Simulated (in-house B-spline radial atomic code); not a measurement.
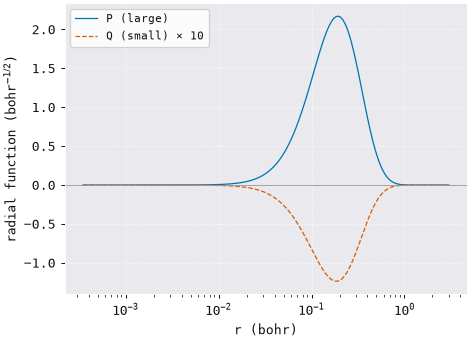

The cerium ion Ce³⁶⁺; electrons: [Ar] 3d3 5p1 (3d3/2: 2, 3d5/2: 1, 5p3/2: 1). The calculation used an in-house B-spline radial code at this level: Dirac-Hartree-Fock, average of configuration, Fermi nucleus, basis-set limit.

```
Z = 58
electrons = 22.0
configuration = 1s2 2s2 2p6 3s2 3p6 3d-2 3d+1 5p+1
hamiltonian = dirac
method = hf
spin_polarised = False
nucleus = fermi
rms_radius = 4.8771
mass_number = 140
atomic_mass = 139.905448433
speed_of_light = 137.035999084
```

The plot shows the large and small radial components of one occupied spinor.

Question: Which spinor (n, l, j) is it?

Answer: It is 3d5/2. The spinor has κ = −3: the large component has l = 2 and 0 radial nodes, the small one has l = 3. The small component carries 0.32 % of the norm; ⟨r⟩ = 0.229 bohr and the eigenvalue is −2540 eV. The nodes of P give n − l − 1 and its extent picks the shell; Q has as many nodes as P for κ < 0 and one more for κ > 0.

Cost: the calculation behind this took 0.83 s on one thread (processor not recorded).
